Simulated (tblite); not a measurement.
# C2H9NSi: geometry relaxation (part 1 of 2)

The run: geometry relaxation of C2H9NSi (ac1l3baj), SMILES CN(C)[SiH3]. Method and program: GFN2-xTB geometry optimisation, gas phase (tblite 0.8.0).

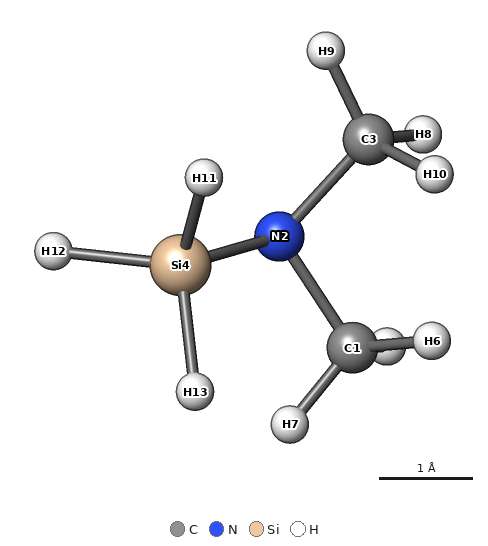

Fig. 1: The input geometry (ball-and-stick view, seen at a tilt; atoms are numbered from 1 in the order of the input).

## Input
```
{"job": {"kind": "relax", "xc": "GFN2-xTB", "basis": "xTB"}, "charge": 0, "multiplicity": 1}
C     -0.266700     1.339600     0.057500
N     -0.190900     0.004700    -0.512800
C     -1.234300    -0.756000     0.168600
Si     1.437500    -0.586700    -0.116500
H     -1.083900     1.859200    -0.494300
H     -0.549300     1.227400     1.137000
H      0.713500     1.796600    -0.111500
H     -2.180700    -0.246600    -0.185600
H     -1.232800    -1.823400    -0.086700
H     -1.177800    -0.531200     1.252400
H      1.376900    -1.789100     0.739300
H      2.128700    -0.930100    -1.349900
H      2.251200     0.436700     0.588400
```

The first line tells a small driver script what to run in tblite; the rest is the geometry in Å.

Launch command:
```bash
OMP_NUM_THREADS=1 python <driver script> task.json out
```

## Log
```
step      E/eV     max force
  0    -367.70216    2.109
  1    -367.85087    1.283
  2    -367.98232    0.903
  3    -368.03832    0.565
  4    -368.08940    0.580
  5    -368.14041    0.539
  6    -368.19041    0.635
  7    -368.22347    0.524
  8    -368.25017    0.374
  9    -368.27167    0.376
 10    -368.29628    0.439
 11    -368.32524    0.508
 12    -368.34923    0.367
 13    -368.36173    0.338
 14    -368.37024    0.341
 15    -368.37757    0.217
 16    -368.38092    0.150
 17    -368.38243    0.086
 18    -368.38341    0.088
 19    -368.38470    0.081
 20    -368.38613    0.099
 21    -368.38723    0.086
 22    -368.38802    0.068
 23    -368.38883    0.077
 24    -368.38974    0.080
 25    -368.39053    0.064
 26    -368.39112    0.067
 27    -368.39174    0.071
 28    -368.39272    0.085
 29    -368.39418    0.095
 30    -368.39582    0.106
 31    -368.39722    0.112
 32    -368.39863    0.098
 33    -368.40080    0.136
 34    -368.40442    0.183
 35    -368.40942    0.184
 36    -368.41466    0.235
 37    -368.41563    0.472
 38    -368.42327    0.250
 39    -368.42770    0.125
 40    -368.43566    0.169
 41    -368.43922    0.168
 42    -368.44189    0.140
 43    -368.44516    0.197
 44    -368.45030    0.139
 45    -368.45510    0.147
 46    -368.45685    0.184
 47    -368.45862    0.121
 48    -368.46028    0.094
 49    -368.46230    0.070
 50    -368.46289    0.066
 51    -368.46353    0.071
 52    -368.46401    0.064
 53    -368.46455    0.050
 54    -368.46497    0.049
 55    -368.46527    0.049
 56    -368.46547    0.053
 57    -368.46570    0.048
 58    -368.46601    0.047
 59    -368.46634    0.042
 60    -368.46657    0.032
 61    -368.46667    0.022
 62    -368.46672    0.017
 63    -368.46678    0.016
 64    -368.46683    0.019
 65    -368.46689    0.016
 66    -368.46694    0.020
 67    -368.46699    0.021
 68    -368.46704    0.019
 69    -368.46711    0.022
 70    -368.46720    0.025
 71    -368.46730    0.022
 72    -368.46737    0.021
 73    -368.46743    0.020
 74    -368.46748    0.021
 75    -368.46755    0.026
 76    -368.46763    0.026
 77    -368.46772    0.020
 78    -368.46778    0.016
 79    -368.46783    0.018
 80    -368.46787    0.018
 81    -368.46792    0.019
 82    -368.46798    0.017
 83    -368.46803    0.016
 84    -368.46806    0.013
 85    -368.46808    0.012
 86    -368.46810    0.012
 87    -368.46813    0.015
 88    -368.46817    0.018
 89    -368.46821    0.015
 90    -368.46823    0.012
 91    -368.46825    0.009
```

## Trajectory as extended XYZ (Å, eV, eV/Å), 17 of the 92 frames kept, from step=0 to step=91
```
13
Properties=species:S:1:pos:R:3:forces:R:3 step=0 energy=-367.70216
C    -0.2667    1.3396    0.0575   -0.6790   0.1260  -0.6220
N    -0.1909    0.0047   -0.5128    1.2380  -0.7950   1.5110
C    -1.2343   -0.7560    0.1686   -1.0390   1.0070  -0.8120
Si    1.4375   -0.5867   -0.1165    0.1800  -0.5220  -0.1780
H    -1.0839    1.8592   -0.4943    0.5290   0.1040   0.5400
H    -0.5493    1.2274    1.1370    0.4680   0.7980  -0.6540
H     0.7135    1.7966   -0.1115   -0.7420   0.5310   0.2500
H    -2.1807   -0.2466   -0.1856    0.4500  -0.9290   0.3200
H    -1.2328   -1.8234   -0.0867    0.0130   0.5270   0.2080
H    -1.1778   -0.5312    1.2524   -0.1420  -0.8040  -0.2350
H     1.3769   -1.7891    0.7393   -0.0110   0.2270  -0.0780
H     2.1287   -0.9301   -1.3499   -0.0980   0.0440  -0.1820
H     2.2512    0.4367    0.5884   -0.1670  -0.3130  -0.0690
13
Properties=species:S:1:pos:R:3:forces:R:3 step=6 energy=-368.19041
C    -0.2645    1.3662    0.0352   -0.1700   0.4250   0.1460
N    -0.1003   -0.0198   -0.3420   -0.1210   0.1300   0.1020
C    -1.2514   -0.7408    0.1672   -0.3280   0.0210  -0.1300
Si    1.5097   -0.6668   -0.1224   -0.4770   0.0460  -0.0630
H    -1.0812    1.8745   -0.4993    0.1130  -0.3660  -0.0810
H    -0.4991    1.4214    1.1016   -0.1100   0.1590   0.2090
H     0.6356    1.9502   -0.1092    0.1720  -0.0380  -0.2590
H    -2.2066   -0.3210   -0.2190    0.6220  -0.0630   0.1100
H    -1.2308   -1.7886   -0.0986    0.1920  -0.1860  -0.2250
H    -1.2734   -0.6862    1.2601   -0.1990   0.0320   0.1320
H     1.3896   -1.8258    0.7628    0.1430  -0.1260  -0.1060
H     2.1153   -0.9355   -1.4331   -0.1340  -0.0430   0.1020
H     2.2483    0.3732    0.5823    0.2970   0.0070   0.0620
13
Properties=species:S:1:pos:R:3:forces:R:3 step=11 energy=-368.32524
C    -0.2735    1.4350    0.0728    0.0430  -0.2300  -0.0010
N    -0.1004    0.0217   -0.2069    0.0840  -0.0080   0.1330
C    -1.2498   -0.7640    0.1851    0.1490   0.0060   0.1130
Si    1.4693   -0.6744   -0.1101    0.4500   0.0220   0.1820
H    -1.0883    1.8108   -0.5408   -0.2260   0.1470   0.0040
H    -0.5057    1.5938    1.1352   -0.0410   0.1010  -0.1180
H     0.6239    2.0041   -0.1786   -0.0870  -0.2320   0.0410
H    -2.1402   -0.3375   -0.2499   -0.4090   0.1850  -0.2370
H    -1.1644   -1.7934   -0.1640    0.1530   0.1330   0.0360
H    -1.3881   -0.7702    1.2754    0.0240  -0.0460  -0.0200
H     1.4394   -1.8801    0.7281   -0.0140  -0.0130  -0.1290
H     2.0470   -0.9520   -1.4359   -0.1990  -0.0090   0.0480
H     2.3219    0.3073    0.5757    0.0730  -0.0550  -0.0510
13
Properties=species:S:1:pos:R:3:forces:R:3 step=17 energy=-368.38243
C    -0.2913    1.4532    0.0861    0.0210  -0.0160   0.0000
N    -0.0755    0.0356   -0.0564    0.0470  -0.0140  -0.0120
C    -1.2508   -0.7615    0.1944    0.0530  -0.0050   0.0120
Si    1.4953   -0.6705   -0.0695    0.0230   0.0010   0.0140
H    -1.1240    1.7783   -0.5470    0.0220  -0.0350  -0.0050
H    -0.5249    1.7333    1.1210   -0.0280  -0.0210   0.0120
H     0.6034    1.9872   -0.2218    0.0030   0.0270   0.0100
H    -2.1252   -0.3277   -0.3016    0.0810  -0.0160  -0.0110
H    -1.0854   -1.7621   -0.1972   -0.0770  -0.0300   0.0250
H    -1.4679   -0.8380    1.2676   -0.0610   0.0270  -0.0170
H     1.4696   -1.9318    0.6789   -0.0270   0.0380   0.0030
H     1.9493   -0.9643   -1.4398   -0.0660   0.0540  -0.0020
H     2.4185    0.2692    0.5712    0.0100  -0.0070  -0.0310
13
Properties=species:S:1:pos:R:3:forces:R:3 step=23 energy=-368.38883
C    -0.2890    1.4479    0.0911   -0.0190   0.0170  -0.0110
N    -0.0609    0.0315   -0.0303   -0.0310  -0.0160   0.0370
C    -1.2412   -0.7635    0.1978   -0.0710   0.0140  -0.0250
Si    1.5092   -0.6680   -0.0609   -0.0700  -0.0030  -0.0280
H    -1.1206    1.7572   -0.5519    0.0230  -0.0320  -0.0180
H    -0.5381    1.7399    1.1188   -0.0030  -0.0200   0.0250
H     0.6003    1.9894   -0.2192    0.0180   0.0080   0.0300
H    -2.0961   -0.3233   -0.3242    0.0170   0.0030  -0.0220
H    -1.0938   -1.7697   -0.1871    0.0430  -0.0040   0.0370
H    -1.4980   -0.8319    1.2626    0.0060   0.0340   0.0050
H     1.4646   -1.9307    0.6767    0.0230  -0.0160   0.0330
H     1.9073   -0.9437   -1.4476    0.0370   0.0070  -0.0600
H     2.4475    0.2658    0.5602    0.0260   0.0090  -0.0030
13
Properties=species:S:1:pos:R:3:forces:R:3 step=28 energy=-368.39272
C    -0.2888    1.4436    0.0970    0.0150  -0.0210   0.0390
N    -0.0595    0.0264   -0.0091    0.0190   0.0240  -0.0160
C    -1.2477   -0.7614    0.1986    0.0600   0.0010   0.0410
Si    1.5069   -0.6703   -0.0691    0.0800  -0.0140  -0.0240
H    -1.1100    1.7370   -0.5647   -0.0060   0.0490   0.0150
H    -0.5505    1.7307    1.1239   -0.0440   0.0270  -0.0370
H     0.6030    1.9910   -0.1991   -0.0070  -0.0400   0.0280
H    -2.0823   -0.3209   -0.3519   -0.0490  -0.0350  -0.0230
H    -1.0891   -1.7754   -0.1611    0.0050   0.0160   0.0180
H    -1.5200   -0.8083    1.2604   -0.0620   0.0280  -0.0040
H     1.4704   -1.9267    0.6861    0.0260   0.0130  -0.0480
H     1.8965   -0.9245   -1.4687    0.0050  -0.0200   0.0480
H     2.4623    0.2597    0.5437   -0.0440  -0.0280  -0.0360
13
Properties=species:S:1:pos:R:3:forces:R:3 step=34 energy=-368.40442
C    -0.2898    1.4322    0.1306   -0.0280   0.1040  -0.0600
N    -0.0435    0.0190    0.0853   -0.0080  -0.0190   0.0260
C    -1.2503   -0.7531    0.2160   -0.1010  -0.0120  -0.0730
Si    1.5171   -0.6762   -0.1007   -0.1550   0.0370   0.0890
H    -1.0714    1.7108   -0.5856    0.0260   0.0010  -0.0710
H    -0.6320    1.7546    1.1192    0.0110  -0.0260   0.1060
H     0.6147    1.9728   -0.1223    0.0820   0.0750   0.0270
H    -2.0343   -0.3596   -0.4479    0.1220  -0.0550   0.0170
H    -1.0543   -1.7837   -0.0644   -0.0440  -0.0560   0.1010
H    -1.6476   -0.7189    1.2400    0.0720  -0.0260  -0.0400
H     1.5210   -1.9283    0.6540   -0.0170  -0.0770  -0.0550
H     1.8579   -0.9011   -1.5094    0.0080  -0.0730  -0.1070
H     2.5037    0.2327    0.4712    0.0300   0.1270   0.0380
13
Properties=species:S:1:pos:R:3:forces:R:3 step=40 energy=-368.43566
C    -0.2877    1.4239    0.1736    0.0840  -0.0020   0.0140
N    -0.0380    0.0055    0.1594    0.0700  -0.0180  -0.0260
C    -1.2623   -0.7494    0.2313   -0.0020  -0.0770   0.0000
Si    1.5122   -0.6702   -0.1509   -0.0190   0.0300  -0.0330
H    -0.9673    1.7221   -0.6376    0.0750  -0.0380   0.0480
H    -0.7507    1.7092    1.1269    0.0080   0.0540  -0.0630
H     0.6517    1.9616    0.0571   -0.0990   0.0090   0.0400
H    -1.9425   -0.4639   -0.5840    0.0490  -0.0790   0.0380
H    -1.0672   -1.8208    0.1651    0.0390   0.1640   0.0060
H    -1.7762   -0.5451    1.1803    0.0160  -0.0210  -0.0540
H     1.5753   -1.9391    0.5715   -0.0550  -0.0480  -0.0120
H     1.8351   -0.9039   -1.5736   -0.0900  -0.0050   0.0250
H     2.5088    0.2710    0.3668   -0.0750   0.0300   0.0180
13
Properties=species:S:1:pos:R:3:forces:R:3 step=46 energy=-368.45685
C    -0.2702    1.4180    0.2209   -0.0290   0.0270  -0.0390
N    -0.0200    0.0013    0.2569    0.0510   0.0520   0.1160
C    -1.2512   -0.7452    0.2479    0.1380  -0.0100  -0.0050
Si    1.5000   -0.6688   -0.1827   -0.0090  -0.0020  -0.0060
H    -0.8507    1.6824   -0.6681   -0.0500   0.1150  -0.0760
H    -0.8413    1.7236    1.1022   -0.0490  -0.0130   0.0340
H     0.6588    1.9779    0.2055    0.0830  -0.0320  -0.0070
H    -1.8111   -0.5858   -0.6793   -0.0580   0.0120  -0.0700
H    -1.0391   -1.8018    0.3445    0.0410  -0.1790   0.0040
H    -1.8851   -0.4400    1.0842   -0.0140   0.0470   0.0380
H     1.5852   -1.9666    0.4877   -0.0280   0.0130   0.0290
H     1.7245   -0.8957   -1.6227   -0.0340   0.0240  -0.0230
H     2.4915    0.3017    0.2890   -0.0420  -0.0560   0.0050
```

The GFN2-xTB geometry optimisation behind this (13 atoms in its input) needed 0.37 s of wall time on one thread of Arm Neoverse V1. The host was shared with other jobs, which can slow a run.
